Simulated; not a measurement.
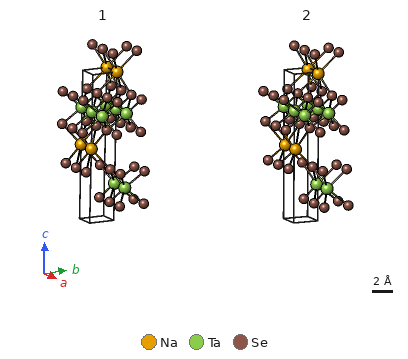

Two geometries of solid NaTaSe₂ (a generated structure, set up in P1) (coarse preliminary run), drawn at one scale. One is the start of a relaxation, the other its converged end. Style: ball-and-stick. Shown: the cell of the calculation, repeated 2 × 1 × 1 with one cell outlined, slightly off an axis.

The calculation used DFT PBE, scalar-relativistic, plane waves, PAW. Settings: plane-wave cutoff 420 eV; k-point mesh 6 × 6 × 1; occupations gaussian; smearing width 0.1 eV; no spin polarisation; cell and atoms relaxed; force threshold 0.025 eV/Å; at most 60 steps.

> Which geometry has the lower energy?

Structure 1 is the relaxed one. A Se atom moves most relative to the cell: 0.29 Å along [1 2 −1]. Largest moves by element: Se 0.29 Å, Na 0.25 Å, Ta 0.14 Å. The drawn cell changes as follows: a 3.606 → 3.548 Å (−1.6 %), b 3.577 → 3.548 Å (−0.8 %), c 15.172 → 15.103 Å (−0.5 %), α 92.5° → 90.0°, β 89.1° → 89.9°, γ 120.7° → 120.0°; the volume changes by −2.1 %. Some distances before and after: Se–Se 3.723 → 3.302 Å, Na–Se 2.588 → 2.949 Å, Na–Se 3.277 → 2.952 Å, Se–Ta 2.952 → 2.631 Å. Among the angles between lasting bonds that change: Se–Na–Se 167.3° → 179.9°, Na–Se–Ta 123.5° → 136.1°, Se–Na–Se 168.0° → 179.9°. Within 0.06 Å the space group is P1 at the start and P6_3/mmc at the end; at a tighter tolerance small leftover displacements or strains of the cell lower it. After 4 accepted moves (5 points after the start) the energy has fallen by 185 meV per atom. The largest force component goes from 3.3 to 0.0091 eV/Å. Pressure: 0.61 GPa at the start and 0.01 GPa at the end. The SCF was repeated once at an unchanged geometry on a basis and grid sized afresh for the cell, which shifted the energy by less than 0.05 meV per atom at most. Cost: 32 s on 4 threads of Intel(R) Xeon(R) Platinum 8259CL CPU @ 2.50GHz (Skylake/Cascade Lake) (shared host), peak memory 0.7 GiB.
